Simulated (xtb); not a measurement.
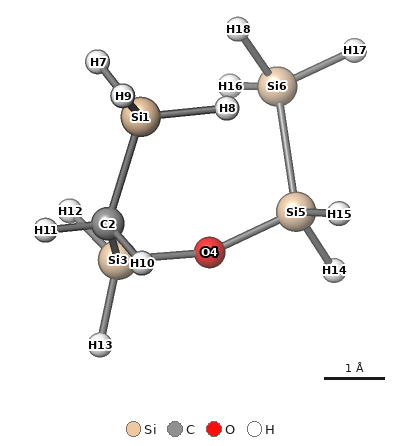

The structure (ball-and-stick view, seen at a tilt; atoms are numbered from 1 in the order of the input). Bond lengths as drawn: C–H 1.09 Å, C–Si 1.90 Å, H–Si 1.46 to 1.47 Å, O–Si 1.62 to 1.63 Å and Si–Si 2.30 Å.

**Frequency calculation of CH$_{12}$OSi$_{4}$ (part 1 of 2)**

CH$_{12}$OSi$_{4}$, SMILES [SiH3]C[SiH2]O[SiH2][SiH3], computed with GFN2-xTB (xtb 6.7.1 later snapshot).

The geometry was optimised with GFN2-xTB.

Input (coord)
```
$coord
      1.386265290503     -3.334875281172     -2.303972988405  si
      2.834721467767     -0.180242077767     -3.196547328849  c
      0.980295427150      2.715593132871     -2.190343756531  si
      0.585304872580      2.728235400645      0.839321858253  o
     -0.200065304814      1.701641683442      3.628633207245  si
     -4.039762022919     -0.325373044138      3.389129318210  si
     -1.190980992784     -3.530329654242     -3.301767279469  h
      1.339853616882     -3.652273681064      0.448318625806  h
      2.916924554189     -5.375004708057     -3.400448777697  h
      4.729814414587     -0.077063031362     -2.392072020335  h
      3.080348069446     -0.107733286365     -5.240229440849  h
     -1.541468497118      2.722925270235     -3.334440644163  h
      2.359871087171      5.059023602758     -2.693199878294  h
     -0.153785912022      4.022168672698      5.150032812920  h
      1.923741194869      0.116785074502      4.465800777716  h
     -6.094631313576      1.260863064873      2.401482856436  h
     -4.866536099704     -1.130812112976      5.914124674151  h
     -4.049928749469     -2.613547922141      1.816196881117  h
$end
```

File xcontrol
```
$hess
   step=0.1
$end
```

Machine: 1 thread of Arm Neoverse V2, 24 GiB of memory available, shared host.

Run as:
```bash
xtb -u 0 --gfn 2 --hess -I xcontrol -- coord | tee out.txt
```

Output
```
* xtb version 6.7.1
   ID    Z sym.   atoms
    1   14 si     1, 3, 5, 6
    2    6 c      2
    3    8 o      4
    4    1 h      7-18

           -------------------------------------------------
          |                Calculation Setup                |
           -------------------------------------------------

          program call               : xtb -u 0 --gfn 2 --hess -I xcontrol -- coord
          coordinate file            : coord
          omp threads                :                     1

           -------------------------------------------------
          |                 G F N 2 - x T B                 |
           -------------------------------------------------

      * Hamiltonian:
        H0-scaling (s, p, d)           1.850000    2.230000    2.230000
        zeta-weighting                 0.500000
      * Dispersion:
        s8                             2.700000
        a1                             0.520000
        a2                             5.000000
        s9                             5.000000
      * Repulsion:
        kExp                           1.500000    1.000000
        rExp                           1.000000
      * Coulomb:
        alpha                          2.000000
        third order                    shell-resolved
        anisotropic                    true
        a3                             3.000000
        a5                             4.000000
        cn-shift                       1.200000
        cn-exp                         4.000000
        max-rad                        5.000000

          ...................................................
          :                      SETUP                      :
          :.................................................:
          :  # basis functions                  60          :
          :  # atomic orbitals                  56          :
          :  # shells                           28          :
          :  # electrons                        38          :
          :  max. iterations                   250          :
          :  Hamiltonian                  GFN2-xTB          :
          :  restarted?                      false          :
          :  GBSA solvation                  false          :
          :  PC potential                    false          :
          :  electronic temp.          300.0000000     K    :
          :  accuracy                    1.0000000          :
          :  -> integral cutoff          0.2500000E+02      :
          :  -> integral neglect         0.1000000E-07      :
          :  -> SCF convergence          0.1000000E-05 Eh   :
          :  -> wf. convergence          0.1000000E-03 e    :
          :  Broyden damping             0.4000000          :
          :  net charge                          0          :
          :  unpaired electrons                  0          :
          ...................................................

 iter      E             dE          RMSdq      gap      omega  full diag
   1    -19.3066803 -0.193067E+02  0.697E+00    4.75       0.0  T
   2    -19.5141211 -0.207441E+00  0.358E+00    4.23       1.0  T
   3    -19.5171775 -0.305638E-02  0.244E+00    4.25       1.0  T
   4    -19.5202839 -0.310637E-02  0.101E+00    4.24       1.0  T
   5    -19.5211336 -0.849742E-03  0.418E-01    4.30       1.0  T
   6    -19.5215224 -0.388828E-03  0.193E-01    4.29       1.0  T
   7    -19.5215528 -0.303977E-04  0.958E-02    4.29       1.0  T
   8    -19.5215550 -0.218096E-05  0.387E-02    4.30       1.0  T
   9    -19.5215577 -0.270395E-05  0.207E-02    4.30       1.1  T
  10    -19.5215581 -0.412997E-06  0.109E-02    4.30       2.2  T
  11    -19.5215582 -0.705850E-07  0.558E-03    4.30       4.2  T
  12    -19.5215583 -0.368285E-07  0.201E-03    4.30      11.7  T
  13    -19.5215583  0.565176E-09  0.961E-04    4.30      24.5  T
  14    -19.5215583 -0.195897E-08  0.351E-04    4.30      67.1  T

   *** convergence criteria satisfied after 14 iterations ***

         #    Occupation            Energy/Eh            Energy/eV
      -------------------------------------------------------------
         1        2.0000           -0.7815742             -21.2677
       ...           ...                  ...                  ...
        13        2.0000           -0.4248811             -11.5616
        14        2.0000           -0.4233894             -11.5210
        15        2.0000           -0.4208976             -11.4532
        16        2.0000           -0.4168728             -11.3437
        17        2.0000           -0.4057354             -11.0406
        18        2.0000           -0.3885948             -10.5742
        19        2.0000           -0.3649668              -9.9313 (HOMO)
        20                         -0.2070562              -5.6343 (LUMO)
        21                         -0.2028999              -5.5212
        22                         -0.1829402              -4.9781
        23                         -0.1785214              -4.8578
        24                         -0.1722479              -4.6871
       ...                                ...                  ...
        56                          0.9862672              26.8377
      -------------------------------------------------------------
                  HL-Gap            0.1579107 Eh            4.2970 eV
             Fermi-level           -0.2860115 Eh           -7.7828 eV

 SCC (total)                   0 d,  0 h,  0 min,  0.012 sec
 SCC setup                      ...        0 min,  0.000 sec (  0.611%)
 Dispersion                     ...        0 min,  0.000 sec (  0.468%)
 classical contributions        ...        0 min,  0.000 sec (  0.093%)
 integral evaluation            ...        0 min,  0.002 sec ( 12.917%)
 iterations                     ...        0 min,  0.007 sec ( 59.163%)
 molecular gradient             ...        0 min,  0.003 sec ( 26.181%)
 printout                       ...        0 min,  0.000 sec (  0.488%)

         :::::::::::::::::::::::::::::::::::::::::::::::::::::
         ::                     SUMMARY                     ::
         :::::::::::::::::::::::::::::::::::::::::::::::::::::
         :: total energy             -19.338661329068 Eh    ::
         :: gradient norm              0.000134209568 Eh/a0 ::
         :: HOMO-LUMO gap              4.296967545409 eV    ::
         ::.................................................::
         :: SCC energy               -19.521470666799 Eh    ::
         :: -> isotropic ES            0.067293860185 Eh    ::
         :: -> anisotropic ES          0.002446074149 Eh    ::
         :: -> anisotropic XC          0.006035594073 Eh    ::
         :: -> dispersion             -0.016151509934 Eh    ::
         :: repulsion energy           0.182809337731 Eh    ::
         :: add. restraining           0.000000000000 Eh    ::
         :: total charge               0.000000000000 e     ::
         :::::::::::::::::::::::::::::::::::::::::::::::::::::

           -------------------------------------------------
          |                Numerical Hessian                |
           -------------------------------------------------
step length          :   0.10000
SCC accuracy         :   0.30000
Hessian scale factor :   1.00000
frozen atoms in %    :   0.00000    0
RMS gradient         :   0.00013
estimated CPU  time      0.02 min

writing file <hessian>, containing the non-mass-weighted Hessian matrix in atomic units (Eₕ/Bohr²).

 projected vibrational frequencies (cm⁻¹)
eigval :       -0.00    -0.00    -0.00     0.00     0.00     0.00
eigval :      -77.52    25.41    39.02    61.33    69.71   120.33
eigval :      144.32   165.26   236.14   365.31   433.07   468.21
eigval :      474.54   476.76   492.08   508.68   563.13   608.67
eigval :      615.99   653.76   701.63   709.65   765.34   776.25
eigval :      785.43   793.15   799.38   804.06   810.15   820.05
eigval :      828.34   836.07  1023.68  1098.48  1142.44  1453.32
eigval :     2167.76  2206.45  2210.59  2220.55  2226.22  2228.65
eigval :     2241.29  2262.46  2265.95  2269.99  2986.74  3010.36
           -------------------------------------------------
          |                Property Printout                |
           -------------------------------------------------

    * Orbital Energies and Occupations

         #    Occupation            Energy/Eh            Energy/eV
      -------------------------------------------------------------
         1        2.0000           -0.7815756             -21.2678
       ...           ...                  ...                  ...
         7        2.0000           -0.4902307             -13.3399
         8        2.0000           -0.4875683             -13.2674
         9        2.0000           -0.4771232             -12.9832
        10        2.0000           -0.4630428             -12.6000
        11        2.0000           -0.4304213             -11.7124
        12        2.0000           -0.4274696             -11.6320
        13        2.0000           -0.4248813             -11.5616
        14        2.0000           -0.4233897             -11.5210
        15        2.0000           -0.4208990             -11.4532
        16        2.0000           -0.4168737             -11.3437
        17        2.0000           -0.4057359             -11.0406
        18        2.0000           -0.3885957             -10.5742
        19        2.0000           -0.3649681              -9.9313 (HOMO)
        20                         -0.2070578              -5.6343 (LUMO)
        21                         -0.2029010              -5.5212
        22                         -0.1829415              -4.9781
        23                         -0.1785226              -4.8578
        24                         -0.1722489              -4.6871
        25                         -0.1666741              -4.5354
        26                         -0.1598592              -4.3500
        27                         -0.1550567              -4.2193
        28                         -0.1437510              -3.9117
        29                         -0.1338655              -3.6427
        30                         -0.1242044              -3.3798
       ...                                ...                  ...
        56                          0.9862652              26.8376
      -------------------------------------------------------------
                  HL-Gap            0.1579103 Eh            4.2970 eV
             Fermi-level           -0.2860130 Eh           -7.7828 eV

     #   Z          covCN         q      C6AA      α(0)
     1  14          3.674     0.457    98.390    19.007
     2   6          3.599    -0.257    26.428     7.437
     3  14          3.584     0.530    97.601    18.990
     4   8          1.540    -0.479    22.529     6.403
     5  14          3.604     0.451    99.237    19.129
     6  14          3.696     0.369   100.483    19.199
     7   1          0.918    -0.112     6.017     3.836
     8   1          0.918    -0.116     6.175     3.887
     9   1          0.917    -0.107     5.802     3.767
    10   1          0.925     0.017     2.778     2.606
    11   1          0.925     0.007     2.934     2.679
    12   1          0.918    -0.111     5.948     3.814
    13   1          0.918    -0.093     5.312     3.605
    14   1          0.917    -0.100     5.582     3.695
    15   1          0.916    -0.111     5.982     3.825
    16   1          0.917    -0.107     5.834     3.778
    17   1          0.917    -0.130     6.737     4.060
    18   1          0.917    -0.109     5.890     3.796

 Mol. C6AA /au·bohr⁶  :       5893.260016
 Mol. C8AA /au·bohr⁸  :     228897.576297
 Mol. α(0) /au        :        133.513515

Wiberg/Mayer (AO) data.
largest (>0.10) Wiberg bond orders for each atom

 ---------------------------------------------------------------------------
     #   Z sym  total        # sym  WBO       # sym  WBO       # sym  WBO
```
